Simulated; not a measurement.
## Geometry relaxation, with input and output: BH₄

The run: geometry relaxation of BH₄, multiplicity 2. Method and program: UKS BHLYP/def2-SVP.

The input holds or restrains some coordinates. It belongs to a series of runs on one base structure; here: pulled along the bonds that form and break, towards end B. Figures and captions count atoms from 1; the log counts them from 0 in places.

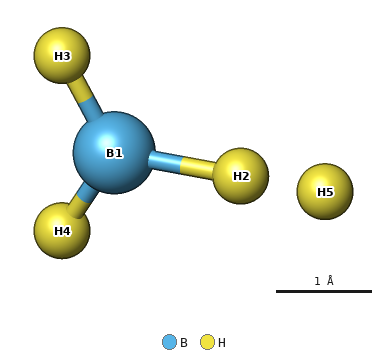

Figure 1. The input geometry (ball-and-stick view, seen at a tilt; atoms are numbered from 1 in the order of the input). Bond lengths as drawn: B–H 1.19 to 1.44 Å.

Results in brief:

- outcome: converged under the restraints of the input
- total energy: −736.2787 eV
- mean-field energy: −736.2787 eV
- ⟨S²⟩: 0.752
- largest force (length of the vector) at the end, held atoms and coordinates included: 1.756 eV/Å
- hardware: 1 thread of Arm Neoverse V1, 24 GiB of memory available, shared host
- wall time: 4.4 s
- peak memory: 0.09 GiB

Input:
```yaml
crystal:
  periodic: [false, false, false]
  atoms:
    - { symbol: B, position_ang: [0.0, 0.0, 0.0] }
    - { symbol: H, position_ang: [0.0, 0.0, 1.44] }
    - { symbol: H, position_ang: [1.0305, 0.0, -0.595] }
    - { symbol: H, position_ang: [-1.0305, 0.0, -0.595] }
    - { symbol: H, position_ang: [0.0, 0.0, 2.4] }
magnetization:
  spin_polarized: true
  initial_magnetization: 1
basis:
  gaussian: { orbitals: def2-SVP }
hamiltonian:
  xc: { name: BHLYP }
relax:
  f_tol: 0.15
  max_steps: 25
  restrain:
    - { distance: [1, 4], at: 0.66, k: 30.0 }
    - { distance: [0, 1], at: 2.39, k: 30.0 }
```

Run as:
```bash
dft run input.yaml --threads 1 --pin off --max-ram 2048MiB --backend cpu --events-out ev --progress --plain --runs-dir out
```

What the program printed:
```
The last accepted step is kept in [file] (removed where the run ends without a failure and the disk answers)
Engine: dft, aarch64-unknown-linux-gnu
Functional definition: BHLYP
  parameter a = 0.5
  exchange = (1 - a)*b88_x + a*exact_x
  correlation = lyp_c
381 factors; integrals over basis functions are off by at most 4.2e-4 eV
mean field evaluation 1: about -735.7190 eV, gradient 5.2e0 eV
mean field evaluation 2: about -735.9909 eV, gradient 1.6e0 eV
mean field evaluation 4: about -736.0287 eV, gradient 2.0e-1 eV
mean field evaluation 8: about -736.0282 eV, gradient 2.3e-3 eV
mean field evaluation 16: about -735.1304 eV, gradient 4.4e0 eV
mean field -736.02819409 eV, -27.0485372349 hartree, gradient 3.6e-5 eV, S^2 0.761428; 1 other end points of the search recorded, 0 dependent functions left out
the calculation of the forces begins
reference -736.02833826 eV, -27.0485425332 hartree; 5, 4 occupied and 29, 30 virtual orbitals, 381 factors
relax step   1: F+E_penalty+E_count = -736.02819409 eV  Δ(F+E_penalty+E_count) = +0.000e0 eV  max|allowed force component| = 6.258e-1 eV/Å  E_restraint = 14.88750000 eV  max|allowed force component, restraints' pulls added| = 3.687e1 eV/Å  Δτ_max = 0.0000 Å  (33 SCF iters, accepted)
  distance H 1 - H 4 = 0.9600 Å
  distance B 0 - H 1 = 1.4400 Å
these checks for a lower state are left out or cut short: starts, cluster_reference, orbital_swaps, neighbouring_geometries, increment
381 factors; integrals over basis functions are off by at most 5.4e-4 eV
mean field -735.98479612 eV, -27.0469423891 hartree, gradient 3.0e-5 eV, S^2 0.756435; 0 other end points of the search recorded, 0 dependent functions left out
the calculation of the forces begins
reference -735.98492905 eV, -27.0469472742 hartree; 5, 4 occupied and 29, 30 virtual orbitals, 381 factors
relax step   2: F+E_penalty+E_count = -735.98479612 eV  Δ(F+E_penalty+E_count) = +4.340e-2 eV  max|allowed force component| = 1.543e0 eV/Å  E_restraint = 5.60896302 eV  max|allowed force component, restraints' pulls added| = 2.026e1 eV/Å  Δτ_max = 0.1948 Å  (28 SCF iters, accepted)
  distance H 1 - H 4 = 0.7580 Å
  distance B 0 - H 1 = 1.7864 Å
these checks for a lower state are left out or cut short: starts, cluster_reference, orbital_swaps, neighbouring_geometries, increment
381 factors; integrals over basis functions are off by at most 5.4e-4 eV
mean field evaluation 32: about -735.7544 eV, gradient 5.5e-6 eV
mean field -735.75435145 eV, -27.0384737036 hartree, gradient 6.5e-6 eV, S^2 0.753286; 0 other end points of the search recorded, 0 dependent functions left out
the calculation of the forces begins
reference -735.75447766 eV, -27.0384783417 hartree; 5, 4 occupied and 29, 30 virtual orbitals, 381 factors
relax step   3: F+E_penalty+E_count = -735.75435145 eV  Δ(F+E_penalty+E_count) = +2.304e-1 eV  max|allowed force component| = 6.167e0 eV/Å  E_restraint = 0.72042038 eV  max|allowed force component, restraints' pulls added| = 6.567e0 eV/Å  Δτ_max = 0.1936 Å  (29 SCF iters, accepted)
  distance H 1 - H 4 = 0.6467 Å
  distance B 0 - H 1 = 2.1713 Å
these checks for a lower state are left out or cut short: starts, cluster_reference, orbital_swaps, neighbouring_geometries, increment
381 factors; integrals over basis functions are off by at most 3.8e-4 eV
mean field -736.17523408 eV, -27.0539408550 hartree, gradient 1.6e-5 eV, S^2 0.753097; 0 other end points of the search recorded, 0 dependent functions left out
the calculation of the forces begins
reference -736.17536519 eV, -27.0539456733 hartree; 5, 4 occupied and 29, 30 virtual orbitals, 381 factors
relax step   4: F+E_penalty+E_count = -736.17523408 eV  Δ(F+E_penalty+E_count) = -4.209e-1 eV  max|allowed force component| = 1.386e0 eV/Å  E_restraint = 0.06953962 eV  max|allowed force component, restraints' pulls added| = 1.161e0 eV/Å  Δτ_max = 0.1970 Å  (27 SCF iters, accepted)
  distance H 1 - H 4 = 0.7275 Å
  distance B 0 - H 1 = 2.3810 Å
these checks for a lower state are left out or cut short: starts, cluster_reference, orbital_swaps, neighbouring_geometries, increment
381 factors; integrals over basis functions are off by at most 4.2e-4 eV
mean field -736.27536274 eV, -27.0576205152 hartree, gradient 4.0e-5 eV, S^2 0.752191; 0 other end points of the search recorded, 0 dependent functions left out
the calculation of the forces begins
reference -736.27549471 eV, -27.0576253653 hartree; 5, 4 occupied and 29, 30 virtual orbitals, 381 factors
relax step   5: F+E_penalty+E_count = -736.27536274 eV  Δ(F+E_penalty+E_count) = -1.001e-1 eV  max|allowed force component| = 1.551e0 eV/Å  E_restraint = 0.05973154 eV  max|allowed force component, restraints' pulls added| = 5.842e-1 eV/Å  Δτ_max = 0.1030 Å  (24 SCF iters, accepted)
  distance H 1 - H 4 = 0.7231 Å
  distance B 0 - H 1 = 2.3899 Å
these checks for a lower state are left out or cut short: starts, cluster_reference, orbital_swaps, neighbouring_geometries, increment
381 factors; integrals over basis functions are off by at most 4.3e-4 eV
mean field -736.27860211 eV, -27.0577395601 hartree, gradient 1.8e-5 eV, S^2 0.751967; 0 other end points of the search recorded, 0 dependent functions left out
the calculation of the forces begins
reference -736.27873665 eV, -27.0577445043 hartree; 5, 4 occupied and 29, 30 virtual orbitals, 381 factors
relax step   6: F+E_penalty+E_count = -736.27860211 eV  Δ(F+E_penalty+E_count) = -3.239e-3 eV  max|allowed force component| = 1.756e0 eV/Å  E_restraint = 0.05172908 eV  max|allowed force component, restraints' pulls added| = 2.548e-2 eV/Å  Δτ_max = 0.0410 Å  (25 SCF iters, accepted)
  distance H 1 - H 4 = 0.7182 Å
  distance B 0 - H 1 = 2.3980 Å
381 factors; integrals over basis functions are off by at most 4.3e-4 eV
mean field evaluation 64: about -736.2786 eV, gradient 6.3e-3 eV
```

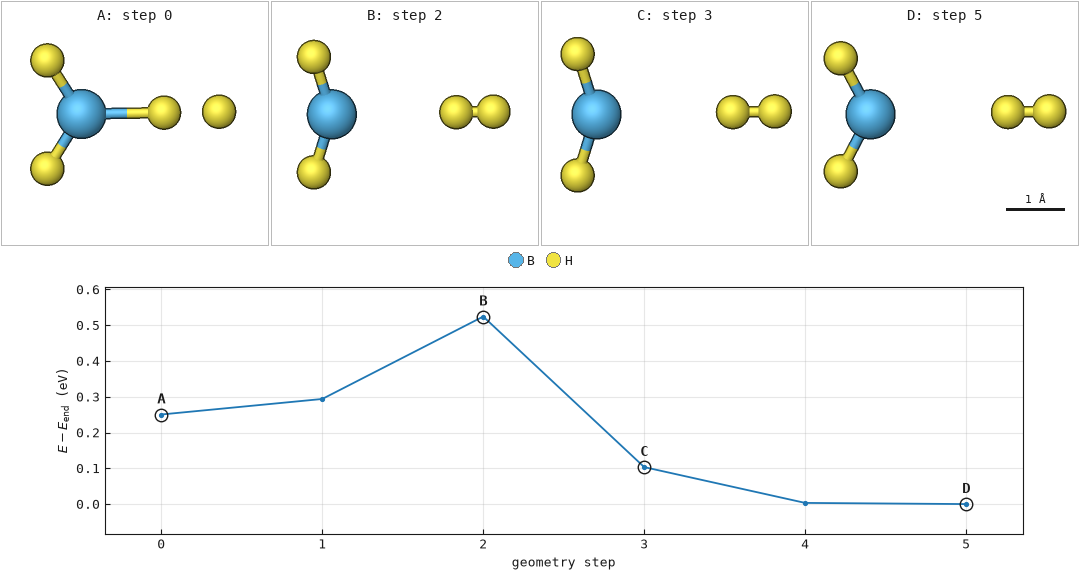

Figure 2. Frames of the restrained relaxation (ball-and-stick view, seen at a tilt) above the curves, on which the letters mark them (the first geometry is step 0 here and step 1 in the log).

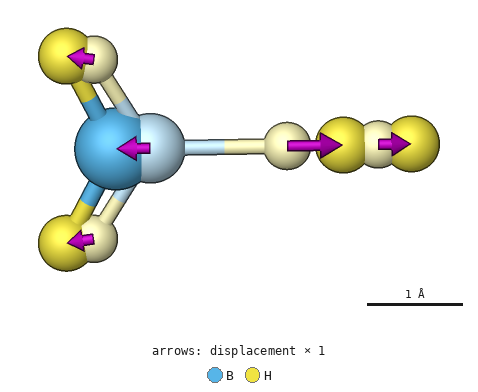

Figure 3. Start (faint) and end (solid) with the displacements as pink arrows, at true length (ball-and-stick view, seen at a tilt). The two geometries are laid on each other by the best rigid fit. H2 moves most after the best rigid fit: 0.59 Å. Largest moves by element: H 0.59 Å, B 0.36 Å. Among the contacts that change: B1–H2 1.440 → 2.398 Å, H2–H5 0.960 → 0.718 Å, B1–H3 1.190 → 1.194 Å. New bonds form: H2–H5 (0.96 → 0.72 Å). Among the angles that change: H3–B1–H4 120.0° → 128.4°. After 5 geometry steps the energy has fallen by 0.250 eV. Largest force component: 0.63 eV/Å at the start, 1.8 eV/Å at the end. (Atoms are counted from 1 in the order of the input.)

```
mean field -736.27860211 eV, -27.0577395601 hartree, gradient 1.8e-5 eV, S^2 0.751967; 3 other end points of the search recorded, 0 dependent functions left out
the calculation of the forces begins
reference -736.27873665 eV, -27.0577445043 hartree; 5, 4 occupied and 29, 30 virtual orbitals, 381 factors
Total energy: -736.27873665 eV, -27.0577445043 hartree
Atom 0 at     0.000000     0.000000    -0.364801 Å, force     0.000000    -0.000003    -0.264074 eV/Å
Atom 1 at     0.000000    -0.000004     2.033152 Å, force    -0.000000    -0.000014    -1.522422 eV/Å
Atom 2 at     1.075342     0.000000    -0.884843 Å, force     0.010039     0.000001     0.015447 eV/Å
Atom 3 at    -1.075342     0.000000    -0.884843 Å, force    -0.010039     0.000001     0.015447 eV/Å
Atom 4 at    -0.000000     0.000003     2.751336 Å, force    -0.000000     0.000014     1.755603 eV/Å
Dipole moment:    -0.000000     0.000000    -0.118870 e Å
```

Trajectory as extended XYZ (Å, eV, eV/Å), 6 frames, from step=1 to step=6:
```
5
Properties=species:S:1:pos:R:3:forces:R:3 step=1 energy=-736.02819
B     0.0000    0.0000    0.0000    0.0000   0.0000   0.0121
H     0.0000    0.0000    1.4400    0.0000   0.0000  -0.6258
H     1.0305    0.0000   -0.5950    0.2515   0.0000   0.0993
H    -1.0305    0.0000   -0.5950   -0.2515   0.0000   0.0993
H     0.0000    0.0000    2.4000    0.0000   0.0000   0.4151
5
Properties=species:S:1:pos:R:3:forces:R:3 step=2 energy=-735.98480
B     0.0000    0.0000   -0.1516    0.0000   0.0000   0.5508
H     0.0000    0.0000    1.6348    0.0000   0.0000  -0.7871
H     1.0503    0.0000   -0.6130    1.1238   0.0000  -0.6535
H    -1.0503    0.0000   -0.6130   -1.1238   0.0000  -0.6535
H     0.0000    0.0000    2.3929    0.0000   0.0000   1.5434
5
Properties=species:S:1:pos:R:3:forces:R:3 step=3 energy=-735.75435
B     0.0000    0.0000   -0.3429    0.0000   0.0000   1.0295
H     0.0000    0.0000    1.8284    0.0000   0.0000  -5.6207
H     1.0977    0.0000   -0.6553    1.1367   0.0000  -0.7881
H    -1.0977    0.0000   -0.6553   -1.1367   0.0000  -0.7881
H     0.0000    0.0000    2.4751    0.0000   0.0000   6.1673
5
Properties=species:S:1:pos:R:3:forces:R:3 step=4 energy=-736.17523
B     0.0000    0.0000   -0.4364    0.0000   0.0000   0.4608
H     0.0000    0.0000    1.9446    0.0000   0.0000  -1.1340
H     1.1550    0.0000   -0.7652   -0.4844   0.0000  -0.3564
H    -1.1550    0.0000   -0.7652    0.4844   0.0000  -0.3564
H     0.0000    0.0000    2.6721    0.0000   0.0000   1.3860
5
Properties=species:S:1:pos:R:3:forces:R:3 step=5 energy=-736.27536
B     0.0000    0.0000   -0.3851    0.0000   0.0000   0.1271
H     0.0000    0.0000    2.0048    0.0000   0.0000  -1.3123
H     1.0949    0.0000   -0.8488    0.0090   0.0000  -0.1831
H    -1.0949    0.0000   -0.8488   -0.0090   0.0000  -0.1831
H     0.0000    0.0000    2.7279    0.0000   0.0000   1.5514
5
Properties=species:S:1:pos:R:3:forces:R:3 step=6 energy=-736.27860
B     0.0000    0.0000   -0.3648    0.0000   0.0000  -0.2641
H     0.0000    0.0000    2.0332    0.0000   0.0000  -1.5224
H     1.0753    0.0000   -0.8848    0.0100   0.0000   0.0154
H    -1.0753    0.0000   -0.8848   -0.0100   0.0000   0.0154
H     0.0000    0.0000    2.7513    0.0000   0.0000   1.7556
```
